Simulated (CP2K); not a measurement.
# NEXAFS of thiazole from linear-response TDDFT

Wanted: line positions and strengths at the S L₂,₃ and N K edges of thiazole.

Method: linear-response TDDFT with core-valence separation, all-electron GAPW, in CP2K 2026.2.

## 1. The starting structure

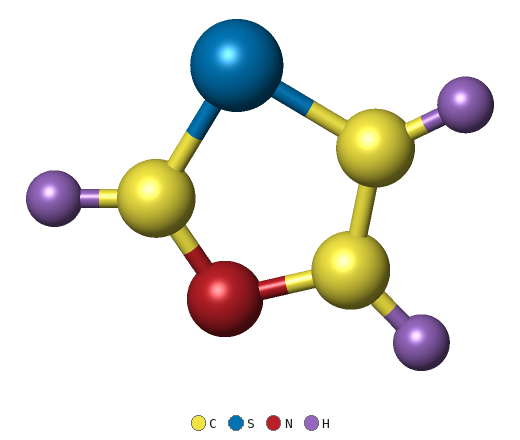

The cell as given, tilted (carbon yellow, sulfur blue, nitrogen red, hydrogen purple).

Bond lengths: C1–C2 1.379 Å, C2–S3 1.715 Å, S3–C4 1.716 Å, C1–N5 1.381 Å, C4–N5 1.315 Å, C1–H6 1.083 Å, C2–H7 1.080 Å, C4–H8 1.082 Å. Angles: C1–C2–S3 109.7°, C1–C2–H7 128.6°, S3–C2–H7 121.7°, C2–C1–N5 115.7°, C2–C1–H6 125.1°, N5–C1–H6 119.2°, C2–S3–C4 89.2°, S3–C4–N5 116.2°, S3–C4–H8 121.5°, N5–C4–H8 122.3°, C1–N5–C4 109.2°.

## 2. Relaxing the start structure

The start structure is a rough guess, built from the bonding pattern.

Contents of run.inp:

```
&GLOBAL
  PROJECT mol
  RUN_TYPE GEO_OPT
  PRINT_LEVEL LOW
  PREFERRED_DIAG_LIBRARY SCALAPACK
&END GLOBAL
&MOTION
  &GEO_OPT
    OPTIMIZER BFGS
    MAX_ITER 60
    MAX_FORCE 6.0E-4
    MAX_DR 6.0E-3
    RMS_DR 3.0E-3
  &END GEO_OPT
&END MOTION
&FORCE_EVAL
  &DFT
    BASIS_SET_FILE_NAME BASIS_MOLOPT_UZH
    POTENTIAL_FILE_NAME POTENTIAL_UZH
    CHARGE 0
    &MGRID
      CUTOFF 320
      REL_CUTOFF 40
    &END MGRID
    &SCF
      EPS_SCF 1.0E-6
      MAX_SCF 60
    &END SCF
    &XC
      &XC_FUNCTIONAL PBE
      &END XC_FUNCTIONAL
    &END XC
  &END DFT
  &SUBSYS
    &CELL
      ABC 12 12 12
      PERIODIC XYZ
    &END CELL
    &TOPOLOGY
      &CENTER_COORDINATES
      &END CENTER_COORDINATES
    &END TOPOLOGY
    &COORD
      C    -0.636700   -0.747700    0.180600
      C    -0.996700    0.561900   -0.056400
      S     0.408700    1.510100   -0.317500
      C     1.370000    0.106000   -0.094400
      N     0.719600   -1.008700    0.158800
      H    -1.328000   -1.558500    0.376400
      H    -1.986500    0.993600   -0.087800
      H     2.449500    0.143300   -0.159700
    &END COORD
    &KIND C
      BASIS_SET TZV2P-MOLOPT-PBE-GTH-q4
      POTENTIAL GTH-PBE-q4
    &END KIND
    &KIND S
      BASIS_SET TZV2P-MOLOPT-PBE-GTH-q6
      POTENTIAL GTH-PBE-q6
    &END KIND
    &KIND N
      BASIS_SET TZV2P-MOLOPT-PBE-GTH-q5
      POTENTIAL GTH-PBE-q5
    &END KIND
    &KIND H
      BASIS_SET TZV2P-MOLOPT-PBE-GTH-q1
      POTENTIAL GTH-PBE-q1
    &END KIND
  &END SUBSYS
&END FORCE_EVAL
```

Run with:

```sh
OMP_NUM_THREADS=2 cp2k.psmp -i run.inp -o run.out
```

Numbers of over 12 decimals in the logs are rounded to 6 here.

The program printed:

```text
 [... set-up and first SCF ...]
    16 DIIS/Diag.  0.69E-06    1.1     0.00000068       -38.9789305430 -9.17E-12
  *** SCF run converged in    16 steps ***
  Electronic density on regular grids:        -25.9999999999        0.0000000001
  Core density on regular grids:               25.9999999979       -0.0000000021
  Total charge density on r-space grids:       -0.0000000020
  Total charge density g-space grids:          -0.0000000020
  Overlap energy of the core charge distribution:               1.72594e-06
[...]
Total charge density on r-space grids:       -0.0000000020
  Total charge density g-space grids:          -0.0000000020
  Overlap energy of the core charge distribution:               1.60483e-06
  Self energy of the core charge distribution:                -93.234506
  Core Hamiltonian energy:                                     26.562010
  Hartree energy:                                              38.709919
  Exchange-correlation energy:                                -11.016756
  Total energy:                                               -38.979332
 ENERGY| Total FORCE_EVAL ( QS ) energy [hartree]            -38.979332
```

Run time: 3.9 min. Hardware: 2 threads of Arm Neoverse V1, shared host; peak memory 1 GiB.

The optimisation converged. Bond lengths (Å): C1–C2 1.375, C1–N5 1.375, C2–S3 1.715, S3–C4 1.733, C4–N5 1.313, C–H 1.085 to 1.088.

## 3. S L₂,₃ edge, PBEh(45%), aug-cc-pVDZ

One atom of each bonding pattern is excited: S3 (bonded to 2 C).

Contents of run.inp:

```
&GLOBAL
  PROJECT mol
  RUN_TYPE ENERGY
  PRINT_LEVEL LOW
  PREFERRED_DIAG_LIBRARY SCALAPACK
&END GLOBAL
&FORCE_EVAL
  &DFT
    BASIS_SET_FILE_NAME EMSL_BASIS_SETS
    POTENTIAL_FILE_NAME POTENTIAL
    AUTO_BASIS RI_XAS MEDIUM
    CHARGE 0
    &MGRID
      CUTOFF 300
      REL_CUTOFF 50
      NGRIDS 5
    &END MGRID
    &QS
      METHOD GAPW
    &END QS
    &POISSON
      PERIODIC NONE
      PSOLVER WAVELET
    &END POISSON
    &SCF
      SCF_GUESS ATOMIC
      EPS_SCF 1.0E-07
      MAX_SCF 60
    &END SCF
    &RELATIVISTIC
      METHOD ZORA
      ZORA_TYPE MP
      TRANSFORMATION ATOM
    &END RELATIVISTIC
    &XC
      &XC_FUNCTIONAL
        &HYB_GGA_XC_PBEH
          _BETA 0.45
        &END HYB_GGA_XC_PBEH
      &END XC_FUNCTIONAL
      &HF
        FRACTION 0.45
        &MEMORY
          MAX_MEMORY 3000
        &END MEMORY
      &END HF
    &END XC
    &XAS_TDP
      &DONOR_STATES
        DEFINE_EXCITED BY_INDEX
        ATOM_LIST 3
        STATE_TYPES 2p
        N_SEARCH 9
        LOCALIZE
      &END DONOR_STATES
      TAMM_DANCOFF T
      N_EXCITED 16
      EXCITATIONS RCS_SINGLET
      EXCITATIONS RCS_TRIPLET
      SOC
      GRID S 150 200
      &KERNEL
        RI_REGION 3
        &XC_FUNCTIONAL
          &HYB_GGA_XC_PBEH
            _BETA 0.45
          &END HYB_GGA_XC_PBEH
        &END XC_FUNCTIONAL
        &EXACT_EXCHANGE
          FRACTION 0.45
        &END EXACT_EXCHANGE
      &END KERNEL
    &END XAS_TDP
    &LOCALIZE
    &END LOCALIZE
  &END DFT
  &SUBSYS
    &CELL
      ABC 13 13 13
      PERIODIC NONE
    &END CELL
    &TOPOLOGY
      &CENTER_COORDINATES
      &END CENTER_COORDINATES
    &END TOPOLOGY
    &COORD
      C    -0.638570   -0.744780    0.178838
      C    -0.998119    0.561822   -0.054303
      S     0.407309    1.510084   -0.314854
      C     1.380655    0.093971   -0.093610
      N     0.710609   -1.007384    0.157137
      H    -1.335712   -1.557421    0.374094
      H    -1.991463    0.997499   -0.085188
      H     2.465290    0.146209   -0.162115
    &END COORD
    &KIND C
      BASIS_SET aug-cc-pVDZ
      POTENTIAL ALL
    &END KIND
    &KIND S
      BASIS_SET aug-cc-pVDZ
      POTENTIAL ALL
    &END KIND
    &KIND N
      BASIS_SET aug-cc-pVDZ
      POTENTIAL ALL
    &END KIND
    &KIND H
      BASIS_SET aug-cc-pVDZ
      POTENTIAL ALL
    &END KIND
  &END SUBSYS
&END FORCE_EVAL
```

The program printed:

```text
[banner, memory and clock lines left out]
 [... set-up lines ...]
 [... banner ...]
 TOTAL NUMBERS AND MAXIMUM NUMBERS
  Total number of            - Atomic kinds:                                   4
                             - Atoms:                                          8
                             - Shell sets:                                    55
                             - Shells:                                        62
                             - Primitive Cartesian functions:                113
                             - Cartesian basis functions:                    156
                             - Spherical basis functions:                    146
  Maximum angular momentum of the orbital basis functions:                     2
 SCF PARAMETERS         Density guess:                                    ATOMIC
                        max_scf:                                              60
                        max_scf_history:                                       0
                        max_diis:                                              4
                        eps_scf:                                        1.00E-07
                        eps_scf_history:                                0.00E+00
                        eps_diis:                                       1.00E-01
                        eps_eigval:                                     1.00E-05
                        level_shift [a.u.]:                             0.000000
                        Mixing method:                           DIRECT_P_MIXING
                        No outer SCF
 Extrapolation method: initial_guess
 Number of electrons:                                                         44
 Number of occupied orbitals:                                                 22
 Number of molecular orbitals:                                                22
 Number of orbital functions:                                                146
 Number of independent orbital functions:                                    146
 SCF WAVEFUNCTION OPTIMIZATION
  Step     Update method      Time    Convergence         Total energy    Change
     1 P_Mix/Diag. 0.40E+00   11.5     1.20967297      -571.8964520247 -5.72E+02
     2 P_Mix/Diag. 0.40E+00    2.5     0.76263643      -571.1333324738  7.63E-01
     3 P_Mix/Diag. 0.40E+00    2.5     0.48562628      -570.7825098111  3.51E-01
     4 P_Mix/Diag. 0.40E+00    2.5     0.30316678      -570.6112355008  1.71E-01
     5 P_Mix/Diag. 0.40E+00    2.5     0.18681393      -570.5229876215  8.82E-02
     6 P_Mix/Diag. 0.40E+00    2.5     0.11382258      -570.4754320617  4.76E-02
     7 P_Mix/Diag. 0.40E+00    2.5     0.06864178      -570.4489121824  2.65E-02
     8 DIIS/Diag.  0.17E-02    2.5     0.03928654      -570.4337570178  1.52E-02
     9 DIIS/Diag.  0.25E-03    2.5     0.00066973      -570.4121936205  2.16E-02
    10 DIIS/Diag.  0.45E-03    2.5     0.00097424      -570.4121923178  1.30E-06
    11 DIIS/Diag.  0.90E-04    2.5     0.00020369      -570.4121941152 -1.80E-06
    12 DIIS/Diag.  0.25E-04    2.5     0.00004405      -570.4121941497 -3.45E-08
    13 DIIS/Diag.  0.92E-05    2.5     0.00000438      -570.4121941507 -9.32E-10
    14 DIIS/Diag.  0.40E-05    2.5     0.00000360      -570.4121941507 -9.24E-11
    15 DIIS/Diag.  0.10E-05    2.5     0.00000058      -570.4121941508 -2.32E-11
    16 DIIS/Diag.  0.34E-06    2.5     0.00000040      -570.4121941508 -1.59E-12
    17 DIIS/Diag.  0.60E-07    2.5     0.00000006      -570.4121941508 -3.41E-13
  *** SCF run converged in    17 steps ***
  Electronic density on regular grids:        -29.6156125020       14.3843874980
  Core density on regular grids:               44.0000000000       -0.0000000000
  Hard and soft densities (Lebedev):         -166.6072469041     -152.2228598535
  Total Rho_soft + Rho1_hard - Rho1_soft      -43.9999995526
  Total charge density (r-space):               0.0000004474
  Total Rho_soft + Rho0_soft (g-space):         0.0000005764
  Overlap energy of the core charge distribution:               5.78585e-06
  Self energy of the core charge distribution:               -311.312731
  Core Hamiltonian energy:                                   -258.098893
  Hartree energy:                                              99.590397
  Exchange-correlation energy:                                 -8.373579
  Hartree-Fock Exchange energy:                               -21.689102
  GAPW| Exc from hard and soft atomic rho1:                   -19.595006
  GAPW| local Eh = 1 center integrals:                        -50.933286
  Total energy:                                              -570.412194
  !===========================================================================!
  !                              XAS TDP                                      !
  !    Starting TDDFPT driven X-rays absorption spectroscopy calculations     !
  !===========================================================================!
  # Create and initialize the XAS_TDP environment
 LOCALIZE| The spread relative to a set of orbitals is computed
 LOCALIZE| Orbitals to be localized: Those with index between          1 and        9
 LOCALIZE| Spread defined by the Berry phase operator
 LOCALIZE| Optimal unitary transformation generated by Jacobi algorithm
  XAS_TDP| Reference calculation: Restricted Closed-Shell Kohn-Sham
  XAS_TDP| Tamm-Dancoff Approximation (TDA): On
  XAS_TDP| Transition Dipole Representation: VELOCITY
  XAS_TDP| EPS_PGF_XAS: 1.0E-05 (= EPS_PGF_ORB)
  XAS_TDP| EPS_FILTER: 1.0E-10
  XAS_TDP| Radial Grid(s) Info: Kind,  na,  nr
                                   S, 150, 200
  XAS_TDP| RI Region's Radius:  3.00 Ang
  XAS_TDP| XC Kernel Functional(s) used for the kernel:
 [... set-up lines ...]
  XAS_TDP| Exact Exchange Kernel: Yes
  EXACT_EXCHANGE| Scale: 0.450
  EXACT_EXCHANGE| Potential : Coulomb
  EXACT_EXCHANGE| EPS_SCREENING: 1.0E-08
  XAS_TDP| Overlap matrix occupation:  1.00
  # Localizing core orbitals for better identification
    Spread Functional     sum_in -w_i ln(|z_in|^2)    sum_in w_i(1-|z_in|^2)
                          sum_in w_i(1-|z_in|^2)/n
    Initial Spread (Berry) :                 2.0220946484        2.0116420800
                                             0.2235157867
    Localization by iterative Jacobi rotation
    Localization  for spin   1 converged in   7283 iterations
    Spread Functional     sum_in -w_i ln(|z_in|^2)    sum_in w_i(1-|z_in|^2)
                          sum_in w_i(1-|z_in|^2)/n
    Total Spread (Berry) :                   1.1738804461        1.1717762924
                                             0.1301973658
  # Diagonalize localized MOs wrt the KS matrix in the subspace of each excited
    atom for better donor state identification.
  # Assign the relevant subset of the    9  lowest energy MOs to excited atoms
                    Associated    Associated        Distance to   MO spread (Ang^2)
  Spin  MO index    atom index     atom kind    MO center (Ang)   -w_i ln(|z_ij|^2)
     1         1             3             S          3.562E-06           3.561E-03
     1         6             3             S          1.896E-03           7.638E-02
     1         7             3             S          1.439E-04           6.825E-02
     1         8             3             S          1.767E-03           6.820E-02
     1         9             3             S          3.810E-05           6.809E-02
  # Integrating the xc kernel on the atomic grids ...
      Excited atom, natoms in RI_REGION:
                 3                    7
  # Computing the RI 3-center Coulomb integrals ...
  # Computing the RI 3-center Exchange integrals for batch    1(/   1) of 1 atoms of kind: S
  # Start of calculations for donor state of type 2p for atom   3 of kind S
    The following localized MO(s) have been associated with the donor state(s)
    based on the overlap with the components of a minimal STO basis:
                                             Spin   MO index     overlap(sum)
                                                1          7          1.32703
                                                1          8          1.21576
                                                1          9          1.17856
    The next best overlap for spin 1 is 0.01202 for MO with index    6
    Mulliken population analysis retricted to the associated MO(s) yields:
                                                  Spin  MO index     charge
                                                     1         7      1.001
                                                     1         8      1.002
                                                     1         9      1.000
    Calculations done:
    First singlet XAS excitation energy (eV):                164.661671
    First triplet XAS excitation energy (eV):                164.389351
    First SOC XAS excitation energy (eV):                    164.076732
  !===========================================================================!
  !     End of TDDFPT driven X-rays absorption spectroscopy calculations      !
  !===========================================================================!
 ENERGY| Total FORCE_EVAL ( QS ) energy [hartree]           -570.412194
```

It took 61 s on 2 threads; peak memory 1.5 GiB; 1.7 min of CPU time.

146 basis functions. The leading line of an atom is its first one with 35 % of the strongest within 2.5 eV of its lowest line over the strength cut. The first lines with a strength over 0.0003, states within 0.01 eV together:

```tsv
atom	energy (eV)	states	strength, one atom
S3 (bonded to 2 C)	164.26	1	0.0003
	164.52	1	0.0022
	164.83	1	0.0019
	165.36	2	0.0003
	165.59	2	0.0016
	165.95	1	0.0042
	166.63	1	0.0010
```

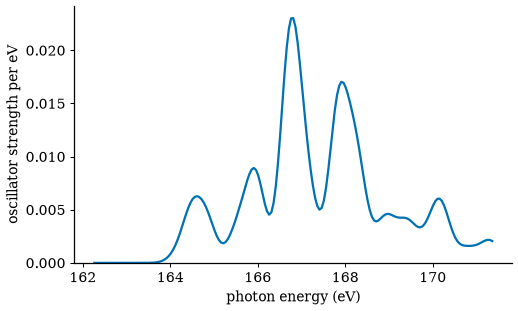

The S L₂,₃ spectrum of all atoms, Gaussian full width 0.5 eV.

## 4. GW2X correction, S L₂,₃ edge

Changed: GW2X switched on. The orbitals of the earlier run with this functional and basis are copied in, so most of the SCF is skipped.

run.inp: that of step 3 with these lines changed.

```diff
@@ -25,3 +25,3 @@
     &SCF
-      SCF_GUESS ATOMIC
+      SCF_GUESS RESTART
       EPS_SCF 1.0E-07
@@ -72,2 +72,4 @@
       &END KERNEL
+      &GW2X
+      &END GW2X
     &END XAS_TDP
```

The program printed:

```text
 [... SCF ...]
 Total energy:                                              -570.412194
 [...]
  # Start of calculations for donor state of type 2p for atom   3 of kind S
    The following localized MO(s) have been associated with the donor state(s)
    based on the overlap with the components of a minimal STO basis:
                                             Spin   MO index     overlap(sum)
                                                1          7          1.32703
                                                1          8          1.21576
                                                1          9          1.17856
    The next best overlap for spin 1 is 0.01202 for MO with index    6
    Mulliken population analysis retricted to the associated MO(s) yields:
                                                  Spin  MO index     charge
                                                     1         7      1.001
                                                     1         8      1.002
                                                     1         9      1.000
    - GW2X correction for donor MO with spin  1 and MO index    7:
                             iteration                convergence (eV)
                                     1                        9.096526
                                     2                        1.081738
                                     3                        0.006878
      Final GW2X shift for this donor MO (eV):   3.043526
    - GW2X correction for donor MO with spin  1 and MO index    8:
                             iteration                convergence (eV)
                                     1                        9.115712
[...]
Final GW2X shift for this donor MO (eV):   3.085007
    - GW2X correction for donor MO with spin  1 and MO index    9:
                             iteration                convergence (eV)
[...]
2                        1.104697
                                     3                        0.007216
      Final GW2X shift for this donor MO (eV):   3.069997
    Calculations done:
    First singlet XAS excitation energy (eV):                167.746658
    First triplet XAS excitation energy (eV):                167.457337
    First SOC XAS excitation energy (eV):                    167.146836
    Ionization potentials for XPS (GW2X + SOC):              172.787707
                                                             171.713441
                                                             171.617805
  !===========================================================================!
  !     End of TDDFPT driven X-rays absorption spectroscopy calculations      !
  !===========================================================================!
 ENERGY| Total FORCE_EVAL ( QS ) energy [hartree]           -568.952511
```

The job ended after 22 s (2 threads; peak memory 1.5 GiB; 35 s of CPU time).

The closing ENERGY line (-568.953 Ha) differs from the SCF total energy (-570.412 Ha); it is printed after the GW2X step and isn't used here.

The lowest line over the strength cut lies at 167.33 eV, against 164.26 eV (PBEh(45%), aug-cc-pVDZ).

Core ionisation energies at this level: S3 171.62/171.71/172.79 eV; the 2p½ level lies 1.12 eV above the 2p3/2 pair.

(Part 1 of 2 ends here.)

[Banner, clock and machine lines of the logs are left out without a mark of their own.]

[Logs are printed without paths, hosts, clocks, repeated set-up lines and the standing remarks that a program may print on its own settings, such as how far it seeks lower states.]

[Hosts, paths, dates, database ids (printed as entryN), source tags and the programs' standing remarks are cut or masked in the printed files.]
